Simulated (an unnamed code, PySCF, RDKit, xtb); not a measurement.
# Which structure has the formula CHOS?

Given the formula CHOS (odd number of electrons) and nothing else, which arrangement of the atoms is the most stable in the gas at 298.15 K, and what are its properties?

The funnel: GFN2-xTB relaxations, single points with a density functional, relaxations at B3LYP-D3(BJ)/6-311G**, harmonic vibrations, and a last energy at a higher level. All values are calculated.

6 further runs of the same task are left out: 6 set aside as unsound or not needed.

## 1. Drawing up candidates

A program enumerates the bonding patterns with one Lewis structure each (two rings at most, one unusual centre or charged pair), with their diastereomers. O–O, O–halogen and N–halogen bonds and N–N–N chains are not drawn. That gives 9 candidates.

| label | SMILES | spin |
| --- | --- | --- |
| c264 | O=[C]S | doublet |
| c345 | [CH]=S=O | doublet |
| c387 | O[C]=S | doublet |
| c390 | [C]#[SH]=O | doublet |
| c423 | [CH]=[O+][S-] | doublet |
| c504 | [C]#SO | doublet |
| c587 | [C]1=[SH]O1 | doublet |
| c897 | O=C[S] | doublet |
| c972 | [CH]1OS1 | doublet |

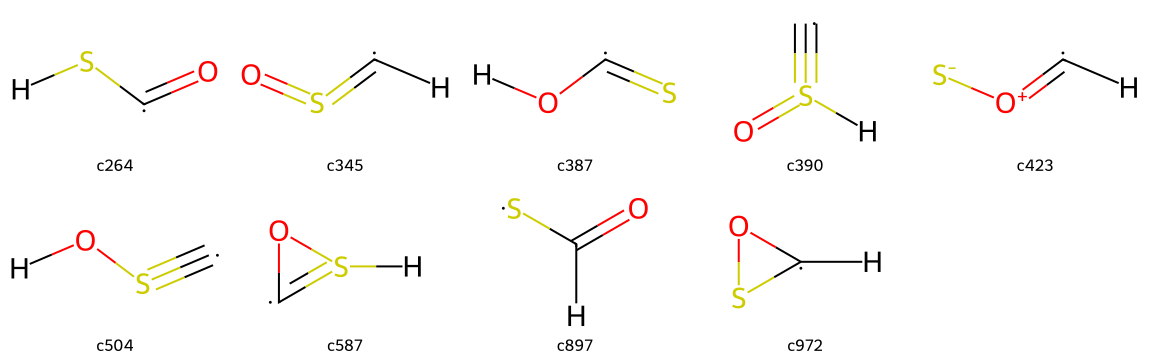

Structural formulas of the candidates.

Candidates are built by distance geometry, with a force field where one applies, in up to four conformers (letters a to d). 10 starts with atoms placed at random are added, to find patterns that the rules miss.

## 2. First filter: tight binding

All 19 starts are relaxed the same way. One of them, c251 (atoms placed at random), in full:

File start.xyz:

```xyz
4
c251
C     -0.486080    -0.800530     0.334590
O      0.939760     0.003750    -0.245220
S      1.017650    -1.024470     0.823920
H     -0.494820    -0.075920     1.135790
```

Started as:

```sh
$ xtb start.xyz --gfn 2 --opt --uhf 1
```

The program printed, shortened:

```text
* xtb version 6.7.1
[...]
          :  # basis functions                  19          :
[...]
          :  # electrons                        17          :
[...]
          :  Hamiltonian                  GFN2-xTB          :
[...]
          :  net charge                          0          :
          :  unpaired electrons                  1          :
[...]
   *** convergence criteria satisfied after 11 iterations ***
[...]
   *** GEOMETRY OPTIMIZATION CONVERGED AFTER 12 ITERATIONS ***
[...]
   *** convergence criteria satisfied after 3 iterations ***
[...]
         ::                     SUMMARY                     ::
         :::::::::::::::::::::::::::::::::::::::::::::::::::::
         :: total energy              -9.828043999636 Eh    ::
         :: gradient norm              0.000660574140 Eh/a0 ::
         :: HOMO-LUMO gap              1.853223833654 eV    ::
         ::.................................................::
         :: SCC energy                -9.875625639744 Eh    ::
         :: -> isotropic ES            0.013868550914 Eh    ::
         :: -> anisotropic ES         -0.001408183802 Eh    ::
         :: -> anisotropic XC          0.003391290964 Eh    ::
         :: -> dispersion             -0.001585827512 Eh    ::
         :: repulsion energy           0.047581640108 Eh    ::
         :: add. restraining           0.000000000000 Eh    ::
         :: total charge              -0.000000000000 e     ::
         :::::::::::::::::::::::::::::::::::::::::::::::::::::
[...]
         9        1.0000           -0.3586539              -9.7595 (HOMO)
        10                         -0.2905492              -7.9062 (LUMO)
[...]
     #   Z          covCN         q      C6AA      α(0)
     1   6 C        2.754     0.063    26.566     8.440
     2   8 O        1.703    -0.266    18.408     5.793
     3  16 S        1.825     0.130   135.841    19.617
     4   1 H        0.926     0.073     2.056     2.242
[...]
     #   Z sym  total        # sym  WBO       # sym  WBO       # sym  WBO
 ---------------------------------------------------------------------------
     1   6 C    3.360 --     3 S    1.288     2 O    1.111     4 H    0.961
     2   8 O    2.176 --     1 C    1.111     3 S    1.054
     3  16 S    2.362 --     1 C    1.288     2 O    1.054
     4   1 H    0.993 --     1 C    0.961
 ---------------------------------------------------------------------------
[...]
molecular dipole:
                 x           y           z       tot (Debye)
 q only:       -0.229      -0.374       0.535
   full:       -0.325      -0.046       0.470       1.457
molecular quadrupole (traceless):
[...]
          | TOTAL ENERGY               -9.828043999636 Eh   |
          | GRADIENT NORM               0.000660574140 Eh/α |
          | HOMO-LUMO GAP               1.853223833654 eV   |
           -------------------------------------------------
[...]
```

## 3. The minima found

19 of the 19 relaxations converged; 11 ended on a minimum already found. 8 distinct structures remain:

| label | start | SMILES after | spin | energy (kcal/mol) | note |
| --- | --- | --- | --- | --- | --- |
| c390a | drawn | O=C[S] | doublet | 0.0 | bonds changed |
| c176 | random and drawn | O[C]=S | doublet | 14.9 |  |
| c587a | drawn and random | O=[C]S | doublet | 15.4 | bonds changed |
| c972a | drawn and random | [CH]1OS1 | doublet | 42.0 |  |
| c423a | drawn | [CH]=[O+][S-] | doublet | 51.8 |  |
| c674 | random and drawn | [CH]=S=O | doublet | 57.4 |  |
| c026 | random and drawn | [C]#SO | doublet | 78.5 |  |
| c088 | random | [C]#SO | doublet | 79.2 |  |

GFN2-xTB has no spin polarisation, so it can't rank spin states and is rough for open shells.

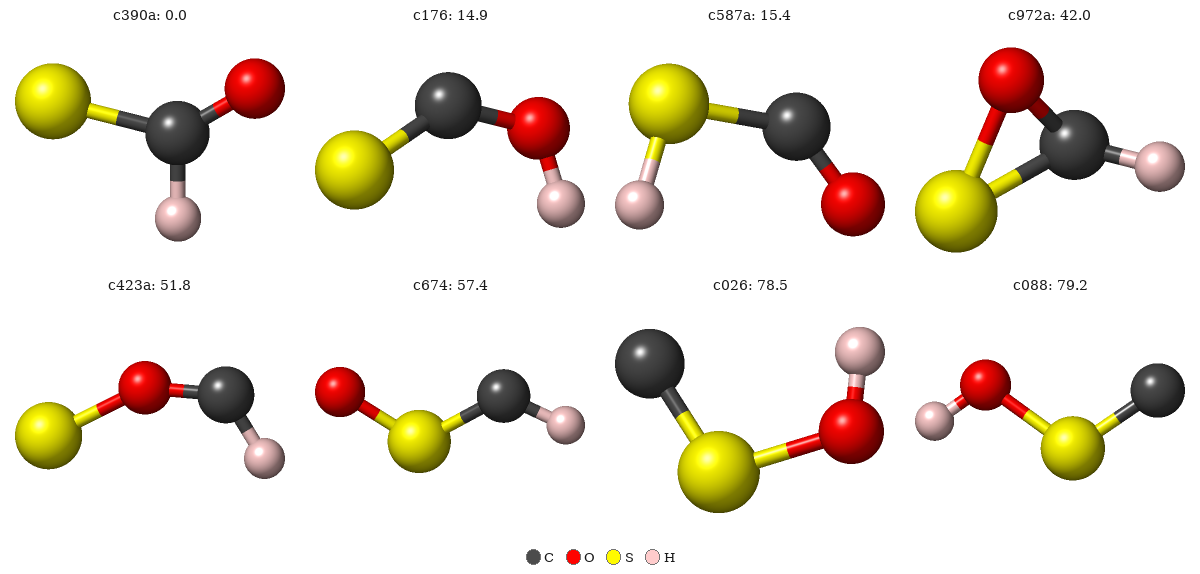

The 8 lowest minima that did not fall apart, with their GFN2-xTB energies in kcal/mol.

## 4. Second filter: single points

A choice of the minima (the low ones first, few conformers of a pattern, up to a cap) and the lowest that fell apart get a single point at r2SCAN-D4/def2-SVP on the tight-binding geometry, and one at HF/STO-3G for comparison. The first, c390a:

File input.yaml:

```yaml
crystal:
  periodic: [false, false, false]
  atoms:
    - {symbol: C, position_ang: [-3.008444, 0.890558, -3.275715]}
    - {symbol: O, position_ang: [-2.306198, 1.731809, -3.747847]}
    - {symbol: S, position_ang: [-4.663071, 0.664431, -3.071018]}
    - {symbol: H, position_ang: [-2.568842, -0.038600, -2.820967]}
basis:
  gaussian: {orbitals: def2-SVP}
magnetization: {spin_polarized: true, initial_magnetization: 1}
hamiltonian: {xc: r2scan, dispersion: d4}
scf: {lower_state_search: "off"}
```

Started as:

```sh
$ dft run input.yaml --threads 1 --pin off --max-ram 2610MiB --events-out events.jsonl --progress --plain --runs-dir runs
```

The program printed, shortened:

```text
Warning: RAYON_NUM_THREADS=1 ignored (pool sized by the plan → 1); use --threads N
Functional definition: r2SCAN
  name "r2SCAN"
[...]
564 factors; their error is unknown
[...]
mean field -13925.97628611 eV, -511.7701891489 hartree, gradient 4.7e-6 eV, S^2 0.754763; 0 other end points of the search recorded, 0 dependent functions left out
reference -13925.97629145 eV, -511.7701893452 hartree; 16, 15 occupied and 35, 36 virtual orbitals, 564 factors
Total energy: -13925.98932130 eV, -511.7706681830 hartree
Checks for a lower state left out: stability, starts, cluster_reference, orbital_swaps, neighbouring_geometries, increment
```

It took 5 s on 1 thread of Intel Xeon at 2.50GHz (Skylake/Cascade Lake), shared host.

Relative energies in kcal/mol, each column from its lowest structure that stays in one piece:

| label | SMILES | spin | GFN2-xTB | HF/STO-3G | r2SCAN-D4/def2-SVP |
| --- | --- | --- | --- | --- | --- |
| c390a | O=C[S] | doublet | 0.0 | 0.0 | 0.0 |
| c587a | O=[C]S | doublet | 15.4 | 8.0 | 0.5 |
| c176 | O[C]=S | doublet | 14.9 | 26.5 | 10.9 |
| c972a | [CH]1OS1 | doublet | 42.0 | 42.6 | 58.0 |

## 5. Relaxing the best candidates

3 candidates are relaxed at B3LYP-D3(BJ)/6-311G** (chosen among the lowest in one piece). The first, c390a:

File input.yaml:

```yaml
crystal:
  periodic: [false, false, false]
  atoms:
    - symbol: C
      position_ang: [-3.008444, 0.890558, -3.275715]
    - symbol: O
      position_ang: [-2.306198, 1.731809, -3.747847]
    - symbol: S
      position_ang: [-4.663071, 0.664431, -3.071018]
    - symbol: H
      position_ang: [-2.568842, -0.038600, -2.820967]
basis:
  gaussian: {orbitals: 6-311G_st__st_-spherical.json}
magnetization: {spin_polarized: true, initial_magnetization: 1}
relax: {f_tol: 0.003}
hamiltonian: {xc: {name: B3LYP}, dispersion: d3bj}
```

The basis set 6-311G** is read from a file made from the Basis Set Exchange's data (not shown).

Started as:

```sh
$ dft run input.yaml --threads 1 --pin off --max-ram 2610MiB --events-out events.jsonl --progress --plain --runs-dir runs
```

The program printed, shortened:

```text
Warning: RAYON_NUM_THREADS=1 ignored (pool sized by the plan → 1); use --threads N
[...]
Functional definition: B3LYP
  name "B3LYP"
[...]
593 factors; their error is unknown
[...]
mean field -13935.51283391 eV, -512.1206508165 hartree, gradient 2.2e-5 eV, S^2 0.753257; 4 other end points of the search recorded, 0 dependent functions left out
[...]
reference -13935.51301498 eV, -512.1206574704 hartree; 16, 15 occupied and 52, 53 virtual orbitals, 593 factors
relax step   1: F+E_penalty+E_count = -13935.62505202 eV  Δ(F+E_penalty+E_count) = +0.000e0 eV  max|allowed force component| = 1.552e0 eV/Å  Δτ_max = 0.0000 Å  (71 SCF iters, accepted)
[...]
relax step   4: F+E_penalty+E_count = -13935.68257011 eV  Δ(F+E_penalty+E_count) = -2.767e-2 eV  max|allowed force component| = 8.975e-1 eV/Å  Δτ_max = 0.0289 Å  (40 SCF iters, accepted)
[...]
relax step  12: F+E_penalty+E_count = -13935.74027324 eV  Δ(F+E_penalty+E_count) = -6.856e-6 eV  max|allowed force component| = 1.445e-3 eV/Å  Δτ_max = 0.0006 Å  (49 SCF iters, accepted)
593 factors; their error is unknown
[...]
mean field -13935.62835323 eV, -512.1248960731 hartree, gradient 2.0e-5 eV, S^2 0.753236; 5 other end points of the search recorded, 0 dependent functions left out
[...]
reference -13935.62853743 eV, -512.1249028422 hartree; 16, 15 occupied and 52, 53 virtual orbitals, 593 factors
Total energy: -13935.74045743 eV, -512.1290158266 hartree
Atom 0 at    -2.960421     0.805012    -3.234592 Å, force     0.000119     0.001101    -0.000570 eV/Å
Atom 1 at    -2.410207     1.742067    -3.747993 Å, force    -0.000149     0.000319    -0.000160 eV/Å
Atom 2 at    -4.733979     0.772455    -3.123742 Å, force    -0.000533     0.000024     0.000014 eV/Å
Atom 3 at    -2.441948    -0.071335    -2.809220 Å, force     0.000563    -0.001445     0.000715 eV/Å
Dipole moment:    -0.067435    -0.384410     0.202222 e Å
```

Wall time 1.8 min (1 thread of Intel Xeon at 2.50GHz (Skylake/Cascade Lake), shared host).

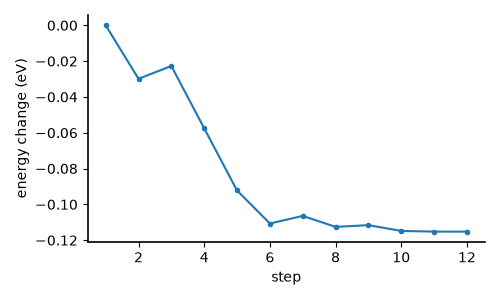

Energy along the run, all evaluated steps.

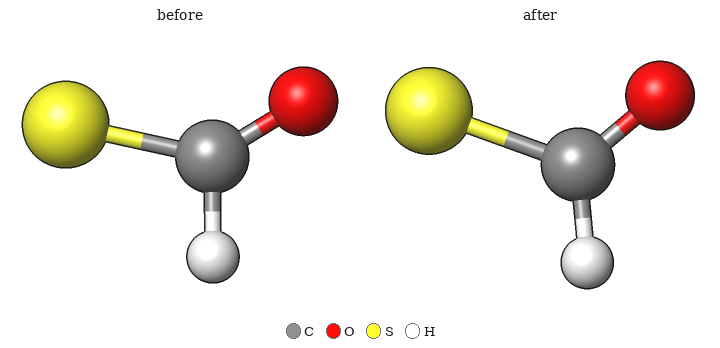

Before and after, at one scale.

After the run. Bond lengths: C1–O2 1.202 Å, C1–S3 1.777 Å, C1–H4 1.104 Å. Angles: O2–C1–S3 119.9°, O2–C1–H4 124.7°, S3–C1–H4 115.5°.

## 6. Ranking at B3LYP-D3(BJ)/6-311G**

| label | spin | r2SCAN-D4/def2-SVP (kcal/mol) | B3LYP-D3(BJ)/6-311G**, relaxed (kcal/mol) | time |
| --- | --- | --- | --- | --- |
| c390a | doublet | 0.0 | 0.0 | 1.8 min |
| c587a | doublet | 0.5 | 1.4 | 49 s |
| c176 | doublet | 10.9 | 13.1 | 33 s |

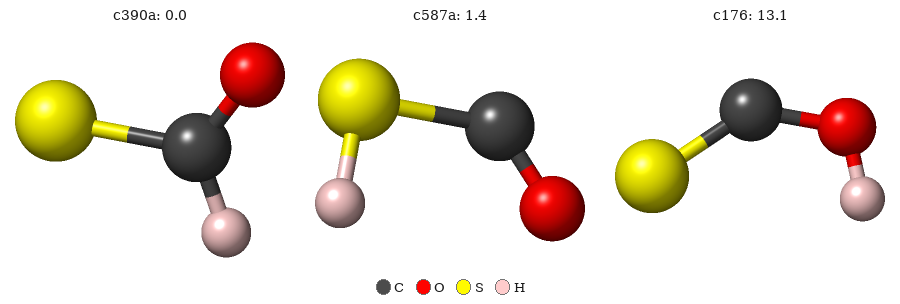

The relaxed structures, with energies at B3LYP-D3(BJ)/6-311G** in kcal/mol.

## 7. Harmonic analysis of the finalists

The lowest few in one piece go on as finalists. Harmonic vibrations at B3LYP-D3(BJ)/6-311G** test each finalist and give the zero-point energy and the thermal terms. The first, c390a:

File input.yaml:

```yaml
crystal:
  periodic: [false, false, false]
  atoms:
    - {symbol: C, position_ang: [-2.960421, 0.805012, -3.234592]}
    - {symbol: O, position_ang: [-2.410207, 1.742067, -3.747993]}
    - {symbol: S, position_ang: [-4.733979, 0.772455, -3.123742]}
    - {symbol: H, position_ang: [-2.441948, -0.071335, -2.809220]}
basis:
  gaussian:
    orbitals: 6-311G_st__st_-spherical.json
magnetization:
  spin_polarized: true
  initial_magnetization: 1
hamiltonian:
  xc: {name: B3LYP}
  dispersion: d3bj
scf:
  lower_state_search: "off"
phonons: {}
```

The basis set 6-311G** is read from a file made from the Basis Set Exchange's data (not shown).

Started as:

```sh
$ dft run input.yaml --threads 1 --pin off --max-ram 2610MiB --events-out events.jsonl --progress --plain --runs-dir runs
```

The program printed, shortened:

```text
Warning: RAYON_NUM_THREADS=1 ignored (pool sized by the plan → 1); use --threads N
[... 2 set-up lines as earlier in the session ...]
[...]
593 factors; their error is unknown
[...]
mean field -13935.62835557 eV, -512.1248961592 hartree, gradient 2.6e-6 eV, S^2 0.753236; 0 other end points of the search recorded, 0 dependent functions left out
[...]
reference -13935.62853923 eV, -512.1249029083 hartree; 16, 15 occupied and 52, 53 virtual orbitals, 593 factors
[...]
593 factors; their error is unknown
mean field -13935.62811585 eV, -512.1248873496 hartree, gradient 2.2e-6 eV, S^2 0.753228; 0 other end points of the search recorded, 0 dependent functions left out
[...]
reference -13935.62829964 eV, -512.1248941035 hartree; 16, 15 occupied and 52, 53 virtual orbitals, 593 factors
[...]
593 factors; their error is unknown
[...]
593 factors; their error is unknown
[...]
mean field -13935.62832777 eV, -512.1248951376 hartree, gradient 2.3e-6 eV, S^2 0.753236; 0 other end points of the search recorded, 0 dependent functions left out
[...]
reference -13935.62851140 eV, -512.1249018857 hartree; 16, 15 occupied and 52, 53 virtual orbitals, 593 factors
Total energy: -13935.74045923 eV, -512.1290158927 hartree
Atom 0 at    -2.960421     0.805012    -3.234592 Å, force     0.000103     0.001065    -0.000556 eV/Å
Atom 1 at    -2.410207     1.742067    -3.747993 Å, force    -0.000156     0.000323    -0.000159 eV/Å
Atom 2 at    -4.733979     0.772455    -3.123742 Å, force    -0.000526     0.000041     0.000007 eV/Å
Atom 3 at    -2.441948    -0.071335    -2.809220 Å, force     0.000579    -0.001430     0.000708 eV/Å
Dipole moment:    -0.067434    -0.384410     0.202222 e Å
Vibrations: 243.57 712.79 927.73 1342.42 1702.31 2950.27 cm⁻¹, zero-point energy 0.488441 eV
Checks for a lower state left out: stability, starts, cluster_reference, orbital_swaps, neighbouring_geometries, increment
```

Run time: 57 s. Hardware: 1 thread of Intel Xeon at 2.50GHz (Skylake/Cascade Lake), shared host.

## 8. Zero-point energy and free-energy terms

At 298.15 K and 1 atm, ideal gas, rigid rotor and harmonic oscillator:

| label | SMILES | spin | point group | lowest mode (cm⁻¹) | zero-point (kcal/mol) | G − E (kcal/mol) |
| --- | --- | --- | --- | --- | --- | --- |
| c390a | O=C[S] | doublet | Cs | 244 | 11.3 | -5.1 |
| c587a | O=[C]S | doublet | Cs | 387 | 9.4 | -6.9 |
| c176 | O[C]=S | doublet | Cs | 443 | 11.6 | -4.4 |

## 9. The final energy

Each finalist gets a single point at CCSD(T)/def2-TZVPP.

c390a, CCSD(T)/def2-TZVPP:

input.yaml: that of step 7 with these lines changed.

```diff
@@ -9,3 +9,3 @@
   gaussian:
-    orbitals: 6-311G_st__st_-spherical.json
+    orbitals: def2-TZVPP
 magnetization:
@@ -13,7 +13,6 @@
   initial_magnetization: 1
-hamiltonian:
-  xc: {name: B3LYP}
-  dispersion: d3bj
+correlation:
+  method: ccsd_t
+  frozen_orbitals: {C: 1, S: 5, O: 1, H: 0}
 scf:
-  lower_state_search: "off"
-phonons: {}
+  omitted_lower_state_checks: [cluster_reference]
```

Started as:

```sh
$ dft run input.yaml --threads 1 --pin off --max-ram 2610MiB --events-out events.jsonl --progress --plain --runs-dir runs
```

The program printed, shortened:

```text
Warning: RAYON_NUM_THREADS=1 ignored (pool sized by the plan → 1); use --threads N
Functional definition: HF
  name "HF"
[...]
721 factors; integrals over basis functions are off by at most 1.1e-3 eV
[...]
mean field -13901.36075824 eV, -510.8655851847 hartree, gradient 2.7e-6 eV, S^2 0.764745; 11 other end points of the search recorded, 0 dependent functions left out
7 core orbitals not correlated: weight in the atoms' cores, before any rotation towards them, 1.000 or more for the frozen orbitals, at most 0.000 for the correlated occupied ones
reference -13901.36075824 eV, -510.8655851847 hartree; 9, 8 occupied and 102, 103 virtual orbitals, 721 factors
second order -14.34614423 eV of doubles, -0.00000000 eV of singles
cycle   1  -14.37635290 eV  change   -3.0e-2 eV  update   1.1e-1
[...]
cycle  14  -14.94419105 eV  change   -1.9e-5 eV  update   1.4e-5
perturbative correction -0.71602803 eV, -0.0263135448 hartree
Total energy: -13917.02097733 eV, -511.4410876212 hartree
Checks for a lower state left out: cluster_reference
```

Wall time 65 s (1 thread of Intel Xeon at 2.50GHz (Skylake/Cascade Lake), shared host); peak memory 0.77 GiB.

## 10. c587a at CCSD(T)/def2-TZVPP

File input.yaml:

```yaml
crystal:
  periodic: [false, false, false]
  atoms:
    - {symbol: C, position_ang: [-3.030548, 1.428602, -3.944857]}
    - {symbol: O, position_ang: [-1.916000, 1.110879, -4.117897]}
    - {symbol: S, position_ang: [-4.215258, 0.794749, -2.735124]}
    - {symbol: H, position_ang: [-3.382179, -0.109086, -2.160659]}
basis:
  gaussian:
    orbitals: def2-TZVPP
magnetization:
  spin_polarized: true
  initial_magnetization: 1
correlation:
  method: ccsd_t
  frozen_orbitals: {C: 1, S: 5, O: 1, H: 0}
scf:
  omitted_lower_state_checks: [cluster_reference]
```

Started as:

```sh
$ dft run input.yaml --threads 1 --pin off --max-ram 2610MiB --events-out events.jsonl --progress --plain --runs-dir runs
```

The program printed, shortened:

```text
Warning: RAYON_NUM_THREADS=1 ignored (pool sized by the plan → 1); use --threads N
[... 2 set-up lines as earlier in the session ...]
[...]
721 factors; integrals over basis functions are off by at most 9.8e-4 eV
[...]
mean field -13901.11023528 eV, -510.8563786357 hartree, gradient 1.9e-6 eV, S^2 0.767635; 1 other end points of the search recorded, 0 dependent functions left out
7 core orbitals not correlated: weight in the atoms' cores, before any rotation towards them, 1.000 or more for the frozen orbitals, at most 0.000 for the correlated occupied ones
reference -13901.11023528 eV, -510.8563786357 hartree; 9, 8 occupied and 102, 103 virtual orbitals, 721 factors
second order -14.58329472 eV of doubles, -0.00000000 eV of singles
cycle   1  -14.52451086 eV  change    5.9e-2 eV  update   1.1e-1
[...]
cycle  12  -15.12213648 eV  change   -4.8e-7 eV  update   1.0e-5
perturbative correction -0.75774367 eV, -0.0278465661 hartree
Total energy: -13916.99011543 eV, -511.4399534674 hartree
Checks for a lower state left out: cluster_reference
```

It took 64 s on 1 thread of Intel Xeon at 2.50GHz (Skylake/Cascade Lake), shared host; peak memory 1 GiB.

## 11. The ranking

Energies in kcal/mol from c587a; G adds the thermal terms to the CCSD(T)/def2-TZVPP energy. The columns left of the relaxed level are at the tight-binding geometries.

| label | SMILES | spin | GFN2-xTB | HF/STO-3G | r2SCAN-D4/def2-SVP | B3LYP-D3(BJ)/6-311G** | HF/def2-TZVPP | MP2/def2-TZVPP | CCSD(T)/def2-TZVPP | G | share at equilibrium | T1 |
| --- | --- | --- | --- | --- | --- | --- | --- | --- | --- | --- | --- | --- |
| c587a | O=[C]S | doublet | 0.0 | 0.0 | 0.0 | 0.0 | 0.0 | 0.0 | 0.0 | 0.0 | 86.3 % | 0.022 |
| c390a | O=C[S] | doublet | -15.4 | -8.0 | -0.5 | -1.4 | -5.8 | -0.3 | -0.7 | 1.1 | 13.7 % | 0.022 |
| c176 | O[C]=S | doublet | -0.6 | 18.4 | 10.3 | 11.7 | 11.6 | 12.4 | 11.4 | 13.9 | < 0.1 % | 0.030 |

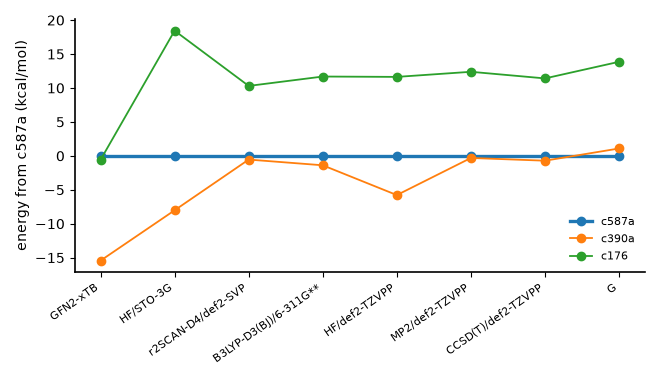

The finalists at each level, measured from c587a.

Lowest found: c587a, `O=[C]S`, a doublet of point group Cs. Bond lengths: C1–O2 1.172 Å, C1–S3 1.808 Å, S3–H4 1.357 Å. Angles: O2–C1–S3 128.8°, C1–S3–H4 96.6°.

```xyz
4

C    -3.0305    1.4286   -3.9449
O    -1.9160    1.1109   -4.1179
S    -4.2153    0.7947   -2.7351
H    -3.3822   -0.1091   -2.1607
```

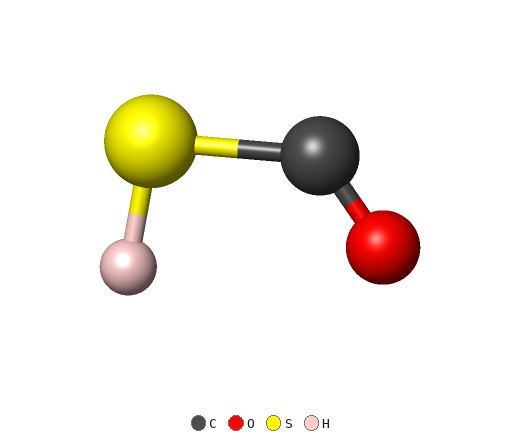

The lowest structure found, seen from a chosen angle (carbon dark grey, oxygen red, sulfur yellow, hydrogen pink).

(Part 1 of 2 ends here.)
